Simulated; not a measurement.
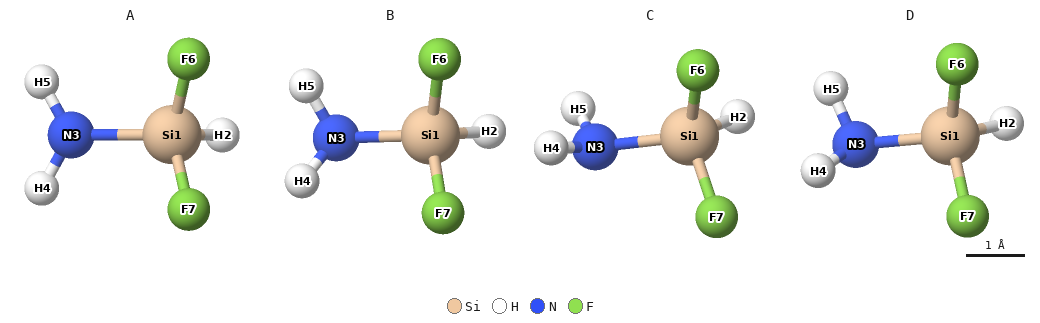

4 geometries from one relaxation of SiNH₃F₂, in shuffled order. The picture is a ball-and-stick view, seen from a free direction.

The run prepares the start of a later molecular dynamics calculation, from a guessed geometry.

All numbers below come from RKS B3LYP-D4/STO-3G. (no spin polarisation; force threshold 0.02 eV/Å; at most 40 steps)

Order the frames from highest to lowest energy.

A, B, D, C. They are steps 0, 15, 18, 27, at +44.9 kJ/mol, +8.77 kJ/mol, +6.91 kJ/mol relative to the last. The largest move after the best rigid fit is that of H4, 1.05 Å. By element the largest moves are H 1.05 Å, F 0.38 Å, N 0.23 Å, Si 0.07 Å. Among the contacts that change: Si1–N3 1.820 → 1.739 Å, Si1–F6 1.589 → 1.636 Å, Si1–F7 1.589 → 1.632 Å, N3–H4 1.060 → 1.042 Å. Among the angles between lasting bonds that change: H4–N3–H5 120.0° → 107.4°, F6–Si1–F7 109.5° → 104.8°, Si1–N3–H5 120.0° → 115.8°. Over 21 accepted moves (27 points after the start) the energy falls by 44.9 kJ/mol. The largest force component goes from 4.1 to 0.015 eV/Å. The line search rejected the trial steps at points 7, 11, 13, 20, 24, 26 of the run, counted from 0. The forces were under the threshold at step 4 (counted from 0), but the run went on from there.

Limits of the set-up: STO-3G is a minimal basis, so the numbers are rough.

Run time: the B3LYP-D4/STO-3G relaxation behind this (7 atoms in its input) needed 21 s (wall time) on one thread of Intel Xeon 6975P-C (Granite Rapids), with a peak memory of 0.13 GiB. Command: `dft run input.yaml --threads 1 --pin off --max-ram 2048MiB --backend cpu --events-out ev --progress --plain --runs-dir out`. The host was shared, and the program was a development build.
